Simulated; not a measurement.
# C2H8S2Si: an energy map over two coordinates

A grid of calculations on C₂H₈S₂Si, SMILES CSCS[SiH3], to see where the energy is lowest and how it rises around there.

Method: RKS PBE0-D4/def2-SVP; program: unnamed code.

## (1) Starting geometry

13 atoms, charge 0, spin multiplicity 1.

Atoms are counted from 1 here; the program's logs count them from 0.

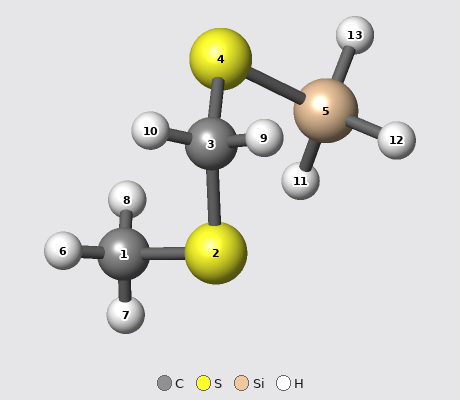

The starting geometry (carbon grey, sulfur yellow, silicon light orange, hydrogen white); atoms are numbered from 1 in the order of the file.

Coordinates:

```xyz
13
charge 0, multiplicity 1
C    -1.8546    0.6415    0.5468
S    -0.5340   -0.2298    1.4413
C     0.8999    0.7623    0.9351
S     1.2694    0.8145   -0.8768
Si    1.0334   -1.2906   -1.3462
H    -2.0462    1.6428    0.9825
H    -2.7679    0.0235    0.6381
H    -1.5794    0.7435   -0.5227
H     1.7614    0.3269    1.4803
H     0.7875    1.8216    1.2454
H    -0.3976   -1.7294   -1.4846
H     1.7441   -2.1499   -0.3375
H     1.7044   -1.4115   -2.6869
```

This geometry comes from a loose relaxation at PBE in a small basis, which is not shown.

## (2) The minimum at this level

Input file input.yaml:

```yaml
crystal:
  periodic: [false, false, false]
  atoms:
    - { symbol: C, position_ang: [-1.854611, 0.641505, 0.54678] }
    - { symbol: S, position_ang: [-0.534006, -0.229774, 1.441311] }
    - { symbol: C, position_ang: [0.899947, 0.762274, 0.935065] }
    - { symbol: S, position_ang: [1.269437, 0.814456, -0.876848] }
    - { symbol: Si, position_ang: [1.03339, -1.290643, -1.346209] }
    - { symbol: H, position_ang: [-2.046236, 1.642796, 0.982471] }
    - { symbol: H, position_ang: [-2.767901, 0.023485, 0.638085] }
    - { symbol: H, position_ang: [-1.579418, 0.74349, -0.522692] }
    - { symbol: H, position_ang: [1.761404, 0.326888, 1.480266] }
    - { symbol: H, position_ang: [0.787507, 1.821636, 1.245443] }
    - { symbol: H, position_ang: [-0.397641, -1.729411, -1.484607] }
    - { symbol: H, position_ang: [1.744085, -2.149903, -0.337538] }
    - { symbol: H, position_ang: [1.704443, -1.411498, -2.686927] }
basis:
  gaussian: { orbitals: def2-SVP }
hamiltonian:
  xc: pbe0
  dispersion: d4
output:
  forces: true
relax:
  f_tol: 0.003
  max_steps: 120
```

Started as:

```sh
$ dft run input.yaml --threads 1 --pin off --max-ram 2560MiB --backend cpu --events-out ev --progress --plain --runs-dir out
```

Standard output:

```text
Warning: RAYON_NUM_THREADS=1 ignored (pool sized by the plan → 1); use --threads N
The last accepted step is kept in <dir> (removed where the run ends without a failure and the disk answers)
Engine: dft, x86_64-unknown-linux-gnu
Functional definition: PBE0
  parameter a = 0.25
  parameter kappa = 0.804
  parameter beta = 0.06672455060314922
  exchange = (1 - a)*pbe_x(kappa = kappa, mu = beta*pi^2/3) + a*exact_x
  correlation = pbe_c(beta = beta)
1296 factors; integrals over basis functions are off by at most 3.7e-4 eV
mean field evaluation 1: about -31725.1771 eV, gradient 3.8e1 eV
mean field evaluation 2: about -31723.5769 eV, gradient 4.5e1 eV
mean field evaluation 4: about -31728.7831 eV, gradient 1.7e0 eV
mean field evaluation 8: about -31728.8127 eV, gradient 8.3e-2 eV
mean field evaluation 16: about -31728.8127 eV, gradient 1.8e-5 eV
mean field -31728.81272621 eV, -1166.0123611264 hartree, gradient 1.8e-5 eV, S^2 0.000000; 0 other end points of the search recorded, 0 dependent functions left out
the calculation of the forces begins
reference -31728.81275506 eV, -1166.0123621866 hartree; 33, 33 occupied and 89, 89 virtual orbitals, 1296 factors
relax step   1: F+E_penalty+E_count = -31729.13580021 eV  Δ(F+E_penalty+E_count) = +0.000e0 eV  max|allowed force component| = 3.319e-1 eV/Å  Δτ_max = 0.0000 Å  (27 SCF iters, accepted)
these checks for a lower state are left out or cut short: starts, cluster_reference, orbital_swaps, neighbouring_geometries, increment
1296 factors; integrals over basis functions are off by at most 3.6e-4 eV
mean field -31728.82857767 eV, -1166.0129436570 hartree, gradient 8.0e-6 eV, S^2 0.000000; 0 other end points of the search recorded, 0 dependent functions left out
the calculation of the forces begins
reference -31728.82860647 eV, -1166.0129447152 hartree; 33, 33 occupied and 89, 89 virtual orbitals, 1296 factors
relax step   2: F+E_penalty+E_count = -31729.15324611 eV  Δ(F+E_penalty+E_count) = -1.745e-2 eV  max|allowed force component| = 1.549e-1 eV/Å  Δτ_max = 0.0196 Å  (28 SCF iters, accepted)
these checks for a lower state are left out or cut short: starts, cluster_reference, orbital_swaps, neighbouring_geometries, increment
1296 factors; integrals over basis functions are off by at most 3.5e-4 eV
mean field -31728.82996497 eV, -1166.0129946393 hartree, gradient 7.6e-6 eV, S^2 0.000000; 0 other end points of the search recorded, 0 dependent functions left out
the calculation of the forces begins
reference -31728.82999368 eV, -1166.0129956944 hartree; 33, 33 occupied and 89, 89 virtual orbitals, 1296 factors
relax step   3: F+E_penalty+E_count = -31729.15546108 eV  Δ(F+E_penalty+E_count) = -2.215e-3 eV  max|allowed force component| = 4.791e-2 eV/Å  Δτ_max = 0.0193 Å  (30 SCF iters, accepted)
these checks for a lower state are left out or cut short: starts, cluster_reference, orbital_swaps, neighbouring_geometries, increment
1296 factors; integrals over basis functions are off by at most 3.6e-4 eV
mean field evaluation 32: about -31728.8307 eV, gradient 3.8e-1 eV
mean field -31728.83107821 eV, -1166.0130355500 hartree, gradient 1.1e-5 eV, S^2 0.000000; 0 other end points of the search recorded, 0 dependent functions left out
the calculation of the forces begins
reference -31728.83110695 eV, -1166.0130366063 hartree; 33, 33 occupied and 89, 89 virtual orbitals, 1296 factors
relax step   4: F+E_penalty+E_count = -31729.15608972 eV  Δ(F+E_penalty+E_count) = -6.286e-4 eV  max|allowed force component| = 2.772e-2 eV/Å  Δτ_max = 0.0098 Å  (24 SCF iters, accepted)
these checks for a lower state are left out or cut short: starts, cluster_reference, orbital_swaps, neighbouring_geometries, increment
1296 factors; integrals over basis functions are off by at most 3.6e-4 eV
mean field -31728.83121152 eV, -1166.0130404492 hartree, gradient 1.1e-5 eV, S^2 0.000000; 0 other end points of the search recorded, 0 dependent functions left out
the calculation of the forces begins
reference -31728.83124027 eV, -1166.0130415056 hartree; 33, 33 occupied and 89, 89 virtual orbitals, 1296 factors
relax step   5: F+E_penalty+E_count = -31729.15616655 eV  Δ(F+E_penalty+E_count) = -7.683e-5 eV  max|allowed force component| = 4.478e-3 eV/Å  Δτ_max = 0.0055 Å  (23 SCF iters, accepted)
these checks for a lower state are left out or cut short: starts, cluster_reference, orbital_swaps, neighbouring_geometries, increment
1296 factors; integrals over basis functions are off by at most 3.6e-4 eV
mean field -31728.83120618 eV, -1166.0130402527 hartree, gradient 4.8e-5 eV, S^2 0.000000; 0 other end points of the search recorded, 0 dependent functions left out
the calculation of the forces begins
reference -31728.83123492 eV, -1166.0130413091 hartree; 33, 33 occupied and 89, 89 virtual orbitals, 1296 factors
relax step   6: F+E_penalty+E_count = -31729.15617570 eV  Δ(F+E_penalty+E_count) = -9.146e-6 eV  max|allowed force component| = 1.417e-3 eV/Å  Δτ_max = 0.0030 Å  (19 SCF iters, accepted)
1296 factors; integrals over basis functions are off by at most 3.6e-4 eV
mean field -31728.83120618 eV, -1166.0130402527 hartree, gradient 4.8e-5 eV, S^2 0.000000; 1 other end points of the search recorded, 0 dependent functions left out
the calculation of the forces begins
reference -31728.83123492 eV, -1166.0130413091 hartree; 33, 33 occupied and 89, 89 virtual orbitals, 1296 factors
Total energy: -31729.15620444 eV, -1166.0249837188 hartree
Atom 0 at    -1.840989     0.635451     0.543402 Å, force    -0.000250     0.000328     0.000969 eV/Å
Atom 1 at    -0.527897    -0.226640     1.427219 Å, force    -0.001297    -0.000374     0.000311 eV/Å
Atom 2 at     0.895672     0.759384     0.928621 Å, force     0.000854     0.000732    -0.000810 eV/Å
Atom 3 at     1.264442     0.803722    -0.863816 Å, force    -0.000075    -0.001114     0.000526 eV/Å
Atom 4 at     1.028122    -1.284113    -1.340676 Å, force     0.000514     0.000432    -0.001123 eV/Å
Atom 5 at    -2.029805     1.629717     0.974832 Å, force     0.000730    -0.000787    -0.000442 eV/Å
Atom 6 at    -2.747972     0.023364     0.640202 Å, force    -0.000011    -0.000258     0.000522 eV/Å
Atom 7 at    -1.579936     0.734258    -0.521046 Å, force     0.000320     0.000093    -0.001417 eV/Å
Atom 8 at     1.751446     0.334617     1.474260 Å, force     0.000138     0.000564     0.000062 eV/Å
Atom 9 at     0.780077     1.809508     1.238652 Å, force    -0.000135     0.000079     0.000510 eV/Å
Atom 10 at    -0.394992    -1.707622    -1.481343 Å, force    -0.000684     0.000090     0.000563 eV/Å
Atom 11 at     1.725739    -2.138594    -0.335567 Å, force    -0.000284    -0.000150    -0.000053 eV/Å
Atom 12 at     1.696493    -1.407750    -2.670139 Å, force     0.000180     0.000364     0.000382 eV/Å
Dipole moment:    -0.172718     0.086666     0.120428 e Å
```

Run time: 44 s. Hardware: 1 thread of AMD EPYC 7R43 (Zen 3), shared host; peak memory 0.32 GiB.

Along the way:

| step | energy from step 1 (eV) | largest force component (eV/Å) |
| --- | --- | --- |
| 1 | 0.0000 | 0.3319 |
| 2 | -0.0174 | 0.1549 |
| 3 | -0.0197 | 0.0479 |
| 4 | -0.0203 | 0.0277 |
| 5 | -0.0204 | 0.0045 |
| 6 | -0.0204 | 0.0014 |

Distances of close pairs at the start and the end, largest changes first:

| bond | before (Å) | after (Å) | change (Å) |
| --- | --- | --- | --- |
| C3–S4 | 1.850 | 1.831 | -0.019 |
| C1–S2 | 1.818 | 1.802 | -0.015 |
| S4–Si5 | 2.170 | 2.155 | -0.015 |
| S2–C3 | 1.816 | 1.802 | -0.014 |
| Si5–H11 | 1.503 | 1.491 | -0.012 |
| Si5–H12 | 1.504 | 1.492 | -0.011 |
| Si5–H13 | 1.504 | 1.493 | -0.011 |
| C3–H10 | 1.110 | 1.101 | -0.009 |

## (3) Plan of the scan

- angle C1–S2–C3 (carried through 180): 15 values from 82.3 to 277.7 °
- change of the bonds S2–C1, S2–C3, all alike: 15 values from −0.198 to 0.306 Å

Nothing else is relaxed (all other coordinates rigid). Energies count from the relaxed molecule at the same level. Points are written as (first, second).

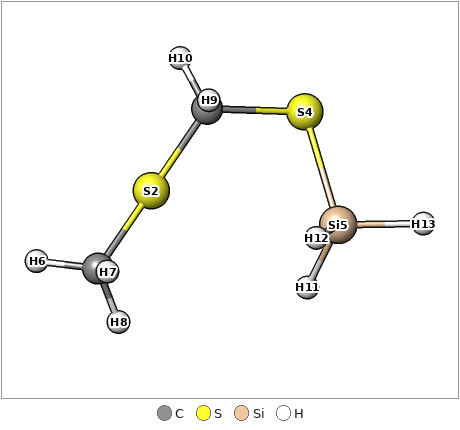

The geometry at (207.9°, −0.054 Å).

Below, 3 of the grid's runs; all are launched alike.

## (4) Grid point (207.9°, −0.054 Å)

Input file input.yaml:

```yaml
crystal:
  periodic: [false, false, false]
  atoms:
    - { symbol: C, position_ang: [-2.226654, -0.639885, 1.443185] }
    - { symbol: S, position_ang: [-0.527897, -0.22664, 1.427219] }
    - { symbol: C, position_ang: [1.130163, -0.487605, 1.9155] }
    - { symbol: S, position_ang: [2.323479, -0.84919, 0.575335] }
    - { symbol: Si, position_ang: [1.174724, -2.268652, -0.56825] }
    - { symbol: H, position_ang: [-2.81741, 0.110701, 1.989058] }
    - { symbol: H, position_ang: [-2.316133, -1.608476, 1.953541] }
    - { symbol: H, position_ang: [-2.603474, -0.734303, 0.413597] }
    - { symbol: H, position_ang: [1.097919, -1.330045, 2.622434] }
    - { symbol: H, position_ang: [1.530673, 0.389374, 2.447234] }
    - { symbol: H, position_ang: [0.142327, -1.637697, -1.44029] }
    - { symbol: H, position_ang: [0.546242, -3.284079, 0.326719] }
    - { symbol: H, position_ang: [2.201605, -2.917084, -1.436887] }
basis:
  gaussian: { orbitals: def2-SVP }
hamiltonian:
  xc: pbe0
  dispersion: d4
output:
  forces: true
```

Started as:

```sh
$ dft run input.yaml --threads 1 --pin off --max-ram 2560MiB --backend cpu --events-out ev --progress --plain --runs-dir out
```

Standard output:

```text
Warning: RAYON_NUM_THREADS=1 ignored (pool sized by the plan → 1); use --threads N
[... 7 set-up lines as earlier in the session ...]
1193 factors; integrals over basis functions are off by at most 1.2e-3 eV
mean field evaluation 1: about -31722.8162 eV, gradient 3.7e1 eV
mean field evaluation 2: about -31722.1643 eV, gradient 4.0e1 eV
mean field evaluation 4: about -31726.2450 eV, gradient 1.4e0 eV
mean field evaluation 8: about -31726.4220 eV, gradient 1.1e-1 eV
mean field evaluation 16: about -31726.4220 eV, gradient 4.0e-5 eV
mean field -31726.42204251 eV, -1165.9245051210 hartree, gradient 4.0e-5 eV, S^2 0.000000; 0 other end points of the search recorded, 0 dependent functions left out
the calculation of the forces begins
reference -31726.42207277 eV, -1165.9245062329 hartree; 33, 33 occupied and 89, 89 virtual orbitals, 1193 factors
Total energy: -31726.72141873 eV, -1165.9355069941 hartree
Atom 0 at    -2.226654    -0.639885     1.443185 Å, force    -1.057591    -2.456303     1.754000 eV/Å
Atom 1 at    -0.527897    -0.226640     1.427219 Å, force     0.300231     4.871963    -3.796662 eV/Å
Atom 2 at     1.130163    -0.487605     1.915500 Å, force     0.769986    -2.557750     1.994707 eV/Å
Atom 3 at     2.323479    -0.849190     0.575335 Å, force    -0.273173     0.053292    -0.028135 eV/Å
Atom 4 at     1.174724    -2.268652    -0.568250 Å, force    -0.003669     0.179453    -0.014781 eV/Å
Atom 5 at    -2.817410     0.110701     1.989058 Å, force     0.244752     0.067838     0.030457 eV/Å
Atom 6 at    -2.316133    -1.608476     1.953541 Å, force    -0.825845    -0.170394    -0.046119 eV/Å
Atom 7 at    -2.603474    -0.734303     0.413597 Å, force     0.430770     0.060700    -0.021856 eV/Å
Atom 8 at     1.097919    -1.330045     2.622434 Å, force     0.749879    -0.064024     0.196948 eV/Å
Atom 9 at     1.530673     0.389374     2.447234 Å, force    -0.331508     0.103823    -0.138531 eV/Å
Atom 10 at     0.142327    -1.637697    -1.440290 Å, force    -0.000069    -0.033699     0.027329 eV/Å
Atom 11 at     0.546242    -3.284079     0.326719 Å, force    -0.015320    -0.032064     0.025833 eV/Å
Atom 12 at     2.201605    -2.917084    -1.436887 Å, force     0.011555    -0.022835     0.016809 eV/Å
Dipole moment:    -0.434765    -0.255869     0.293800 e Å
```

It took 6 s on 1 thread of AMD EPYC 7R43 (Zen 3), shared host; peak memory 0.28 GiB.

Energy on the map's scale: 2.43 eV.

## (5) Point (96.2°, 0.018 Å)

Input file input.yaml:

```yaml
crystal:
  periodic: [false, false, false]
  atoms:
    - { symbol: C, position_ang: [-1.809997, 0.684963, 0.511275] }
    - { symbol: S, position_ang: [-0.527897, -0.22664, 1.427219] }
    - { symbol: C, position_ang: [0.870466, 0.806341, 0.888591] }
    - { symbol: S, position_ang: [1.19988, 0.851645, -0.911471] }
    - { symbol: Si, position_ang: [1.012107, -1.244419, -1.373587] }
    - { symbol: H, position_ang: [-1.980128, 1.682133, 0.943774] }
    - { symbol: H, position_ang: [-2.735562, 0.098083, 0.585702] }
    - { symbol: H, position_ang: [-1.523702, 0.781314, -0.546889] }
    - { symbol: H, position_ang: [1.749145, 0.40846, 1.417848] }
    - { symbol: H, position_ang: [0.732081, 1.854425, 1.196178] }
    - { symbol: H, position_ang: [-0.401241, -1.708202, -1.481997] }
    - { symbol: H, position_ang: [1.754474, -2.073869, -0.379628] }
    - { symbol: H, position_ang: [1.655428, -1.356258, -2.716386] }
basis:
  gaussian: { orbitals: def2-SVP }
hamiltonian:
  xc: pbe0
  dispersion: d4
output:
  forces: true
```

Started as:

```sh
$ dft run input.yaml --threads 1 --pin off --max-ram 2560MiB --backend cpu --events-out ev --progress --plain --runs-dir out
```

Standard output:

```text
Warning: RAYON_NUM_THREADS=1 ignored (pool sized by the plan → 1); use --threads N
[... 7 set-up lines as earlier in the session ...]
1190 factors; integrals over basis functions are off by at most 1.4e-3 eV
mean field evaluation 1: about -31724.8523 eV, gradient 3.9e1 eV
mean field evaluation 2: about -31723.0195 eV, gradient 4.7e1 eV
mean field evaluation 4: about -31728.6360 eV, gradient 1.8e0 eV
mean field evaluation 8: about -31728.8056 eV, gradient 1.2e-1 eV
mean field evaluation 16: about -31728.8057 eV, gradient 5.3e-5 eV
mean field -31728.80566946 eV, -1166.0121017956 hartree, gradient 5.3e-5 eV, S^2 0.000000; 0 other end points of the search recorded, 0 dependent functions left out
the calculation of the forces begins
reference -31728.80569790 eV, -1166.0121028407 hartree; 33, 33 occupied and 89, 89 virtual orbitals, 1190 factors
Total energy: -31729.13240024 eV, -1166.0241089305 hartree
Atom 0 at    -1.809997     0.684963     0.511275 Å, force    -0.107897    -0.332588     0.225048 eV/Å
Atom 1 at    -0.527897    -0.226640     1.427219 Å, force     0.010957     0.677770    -0.504711 eV/Å
Atom 2 at     0.870466     0.806341     0.888591 Å, force     0.049221    -0.301603     0.195528 eV/Å
Atom 3 at     1.199880     0.851645    -0.911471 Å, force     0.010192    -0.025236     0.046564 eV/Å
Atom 4 at     1.012107    -1.244419    -1.373587 Å, force     0.006207    -0.008071    -0.010356 eV/Å
Atom 5 at    -1.980128     1.682133     0.943774 Å, force     0.040318    -0.020181     0.033846 eV/Å
Atom 6 at    -2.735562     0.098083     0.585702 Å, force    -0.030321     0.026569    -0.012989 eV/Å
Atom 7 at    -1.523702     0.781314    -0.546889 Å, force     0.039812    -0.025905     0.032997 eV/Å
Atom 8 at     1.749145     0.408460     1.417848 Å, force     0.030587     0.026649    -0.025648 eV/Å
Atom 9 at     0.732081     1.854425     1.196178 Å, force    -0.049861    -0.026055     0.015661 eV/Å
Atom 10 at    -0.401241    -1.708202    -1.481997 Å, force     0.000777     0.005975     0.000963 eV/Å
Atom 11 at     1.754474    -2.073869    -0.379628 Å, force    -0.001274     0.002904     0.002193 eV/Å
Atom 12 at     1.655428    -1.356258    -2.716386 Å, force     0.001282    -0.000228     0.000905 eV/Å
Dipole moment:    -0.154460     0.083715     0.116720 e Å
```

It took 5.9 s on 1 thread of AMD EPYC 7R43 (Zen 3), shared host; peak memory 0.28 GiB.

Energy on the map's scale: 0.024 eV.

## (6) Point (235.9°, 0.126 Å)

Input file input.yaml:

```yaml
crystal:
  periodic: [false, false, false]
  atoms:
    - { symbol: C, position_ang: [-2.256331, -1.025984, 1.730837] }
    - { symbol: S, position_ang: [-0.527897, -0.22664, 1.427219] }
    - { symbol: C, position_ang: [1.113644, -0.87305, 2.20496] }
    - { symbol: S, position_ang: [2.402441, -1.432479, 1.031576] }
    - { symbol: Si, position_ang: [1.188957, -2.580575, -0.32917] }
    - { symbol: H, position_ang: [-2.897734, -0.375125, 2.343482] }
    - { symbol: H, position_ang: [-2.083674, -1.968751, 2.267509] }
    - { symbol: H, position_ang: [-2.749659, -1.238473, 0.770402] }
    - { symbol: H, position_ang: [0.818936, -1.706909, 2.859425] }
    - { symbol: H, position_ang: [1.589032, -0.100546, 2.829048] }
    - { symbol: H, position_ang: [0.434633, -1.745109, -1.307634] }
    - { symbol: H, position_ang: [0.25495, -3.472485, 0.418613] }
    - { symbol: H, position_ang: [2.192312, -3.39835, -1.073484] }
basis:
  gaussian: { orbitals: def2-SVP }
hamiltonian:
  xc: pbe0
  dispersion: d4
output:
  forces: true
```

Started as:

```sh
$ dft run input.yaml --threads 1 --pin off --max-ram 2560MiB --backend cpu --events-out ev --progress --plain --runs-dir out
```

Standard output:

```text
Warning: RAYON_NUM_THREADS=1 ignored (pool sized by the plan → 1); use --threads N
[... 7 set-up lines as earlier in the session ...]
1193 factors; integrals over basis functions are off by at most 1.2e-3 eV
mean field evaluation 1: about -31724.1327 eV, gradient 3.8e1 eV
mean field evaluation 2: about -31722.6956 eV, gradient 4.3e1 eV
mean field evaluation 4: about -31727.6857 eV, gradient 1.6e0 eV
mean field evaluation 8: about -31727.8541 eV, gradient 1.7e-1 eV
mean field evaluation 16: about -31727.8542 eV, gradient 8.8e-5 eV
mean field -31727.85420402 eV, -1165.9771360858 hartree, gradient 2.0e-5 eV, S^2 0.000000; 0 other end points of the search recorded, 0 dependent functions left out
the calculation of the forces begins
reference -31727.85423397 eV, -1165.9771371862 hartree; 33, 33 occupied and 89, 89 virtual orbitals, 1193 factors
Total energy: -31728.15076335 eV, -1165.9880344400 hartree
Atom 0 at    -2.256331    -1.025984     1.730837 Å, force     1.698913    -0.470326     0.735768 eV/Å
Atom 1 at    -0.527897    -0.226640     1.427219 Å, force    -0.040189     0.798110    -0.675611 eV/Å
Atom 2 at     1.113644    -0.873050     2.204960 Å, force    -1.485265    -0.934714     0.138107 eV/Å
Atom 3 at     2.402441    -1.432479     1.031576 Å, force    -0.517522     0.213691     0.038427 eV/Å
Atom 4 at     1.188957    -2.580575    -0.329170 Å, force     0.040397     0.128335    -0.095244 eV/Å
Atom 5 at    -2.897734    -0.375125     2.343482 Å, force     0.331430     0.171982    -0.012193 eV/Å
Atom 6 at    -2.083674    -1.968751     2.267509 Å, force    -0.233419    -0.116722     0.000757 eV/Å
Atom 7 at    -2.749659    -1.238473     0.770402 Å, force     0.435978     0.140362    -0.113500 eV/Å
Atom 8 at     0.818936    -1.706909     2.859425 Å, force     0.160154    -0.046947     0.076237 eV/Å
Atom 9 at     1.589032    -0.100546     2.829048 Å, force    -0.375318     0.217241    -0.178760 eV/Å
Atom 10 at     0.434633    -1.745109    -1.307634 Å, force     0.010238    -0.050149     0.035675 eV/Å
Atom 11 at     0.254950    -3.472485     0.418613 Å, force    -0.024800    -0.016777     0.032039 eV/Å
Atom 12 at     2.192312    -3.398350    -1.073484 Å, force    -0.000599    -0.034086     0.018297 eV/Å
Dipole moment:    -0.420091    -0.242708     0.274538 e Å
```

Run time: 5.1 s. Hardware: 1 thread of AMD EPYC 7R43 (Zen 3), shared host; peak memory 0.28 GiB.

That is 1.01 eV from the zero.

(Part 1 of 2 ends here.)
